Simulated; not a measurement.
## What a change does: single-point calculation on BSiNH$_{5}$F$_{3}$

System: BSiNH$_{5}$F$_{3}$, SMILES F[B-](F)(F)[NH2+][SiH3].
Method of run A: RKS PBE0-D4/def2-TZVPP.

The geometry comes from this level: PBE0-D4/def2-TZVP. Text and figures count atoms from 1; the logs count them from 0 in places.

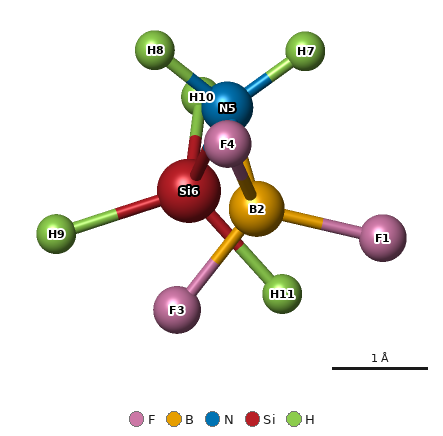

**Figure 1.** The structure as given in the input (ball-and-stick view, seen at an oblique angle; atoms are numbered from 1 in the order of the input).

**The input, run A**
```yaml
crystal:
  periodic: [false, false, false]
  atoms:
    - {symbol: F, position_ang: [-1.587373, -1.500868, 0.055003]}
    - {symbol: B, position_ang: [-0.221757, -1.445079, -0.019553]}
    - {symbol: F, position_ang: [0.392666, -1.381104, 1.212221]}
    - {symbol: F, position_ang: [0.333096, -2.365582, -0.863177]}
    - {symbol: N, position_ang: [0.099678, 0.046373, -0.711436]}
    - {symbol: Si, position_ang: [0.159359, 1.356711, 0.535825]}
    - {symbol: H, position_ang: [-0.619106, 0.208456, -1.412318]}
    - {symbol: H, position_ang: [0.982064, -0.036738, -1.210853]}
    - {symbol: H, position_ang: [1.466582, 1.249273, 1.208755]}
    - {symbol: H, position_ang: [0.059517, 2.642234, -0.199499]}
    - {symbol: H, position_ang: [-0.999326, 1.169222, 1.425433]}
basis:
  gaussian: {orbitals: def2-TZVPP}
hamiltonian: {xc: pbe0, dispersion: d4}
output: {orbitals: {seedname: orbitals}}
```

Launched with:
```bash
dft run in.yaml --threads 4 --pin off --events-out ev --progress --plain --max-ram 10444MiB
```

Hardware: 4 threads of Arm Neoverse V1, 23 GiB of memory available, shared host.

**Output (run A)**
```
Functional definition: PBE0
  parameter a = 0.25
  parameter kappa = 0.804
  parameter beta = 0.06672455060314922
  exchange = (1 - a)*pbe_x(kappa = kappa, mu = beta*pi^2/3) + a*exact_x
  correlation = pbe_c(beta = beta)
1378 factors; their error is unknown
mean field evaluation 1: about -18266.7889 eV, gradient 6.5e1 eV
mean field evaluation 2: about -18262.7502 eV, gradient 8.1e1 eV
mean field evaluation 4: about -18273.1216 eV, gradient 1.1e0 eV
mean field evaluation 8: about -18273.1748 eV, gradient 3.1e-2 eV
mean field -18273.17480780 eV, -671.5267881840 hartree, gradient 2.1e-5 eV, S^2 0.000000; 0 other end points of the search recorded, 0 dependent functions left out
reference -18273.17484369 eV, -671.5267895028 hartree; 29, 29 occupied and 238, 238 virtual orbitals, 1378 factors
Total energy: -18273.35934122 eV, -671.5335696619 hartree
```

The input of run B differs as follows (lines with − go, lines with + come):
```diff
-  gaussian: {orbitals: def2-TZVPP}
+  gaussian: {orbitals: def2-SVP}
```

What does this change do to the results?

The total energy of run B is 352.7 kcal/mol higher, which measures the change of settings and not a stability. The HOMO goes from −9.99 to −9.86 eV. The LUMO goes from −0.70 to −0.26 eV. The basis functions go from 267 to 113.

**Output (run B)**
```
Functional definition: PBE0
  parameter a = 0.25
  parameter kappa = 0.804
  parameter beta = 0.06672455060314922
  exchange = (1 - a)*pbe_x(kappa = kappa, mu = beta*pi^2/3) + a*exact_x
  correlation = pbe_c(beta = beta)
1256 factors; their error is unknown
mean field evaluation 1: about -18252.9588 eV, gradient 5.4e1 eV
mean field evaluation 2: about -18250.7439 eV, gradient 6.5e1 eV
mean field evaluation 4: about -18257.8148 eV, gradient 1.2e0 eV
mean field evaluation 8: about -18257.8782 eV, gradient 2.5e-2 eV
mean field -18257.87817807 eV, -670.9646474098 hartree, gradient 1.6e-5 eV, S^2 0.000000; 0 other end points of the search recorded, 0 dependent functions left out
reference -18257.87820401 eV, -670.9646483630 hartree; 29, 29 occupied and 84, 84 virtual orbitals, 1256 factors
Total energy: -18258.06270153 eV, -670.9714285220 hartree
```

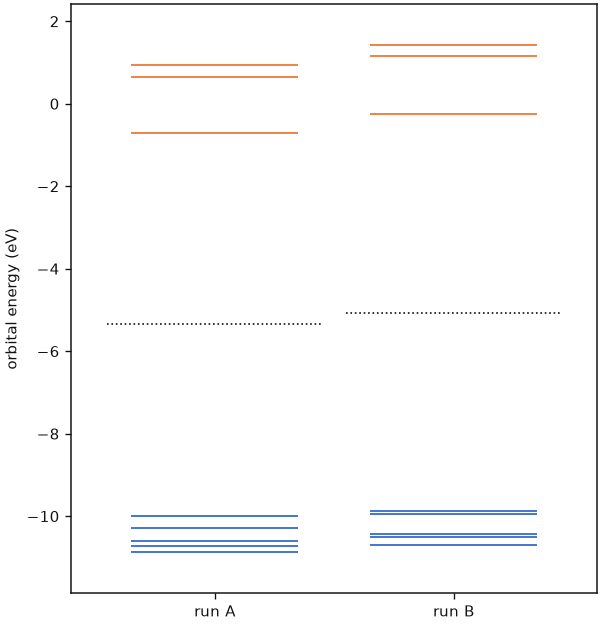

**Figure 2.** The five highest filled and three lowest empty orbital energies of the two runs; the dotted lines part filled from empty levels. The HOMO–LUMO gap is 9.30 eV in run A and 9.61 eV in run B.

**The two runs side by side**

| quantity | run A | run B |
| --- | --- | --- |
| outcome | converged | converged |
| total energy (hartree) | −671.533570 | −670.971429 |
| HOMO (eV) | −9.99 | −9.86 |
| LUMO (eV) | −0.70 | −0.26 |
| basis functions | 267 | 113 |
| wall time (shared host) | 4 s | 1.1 s |
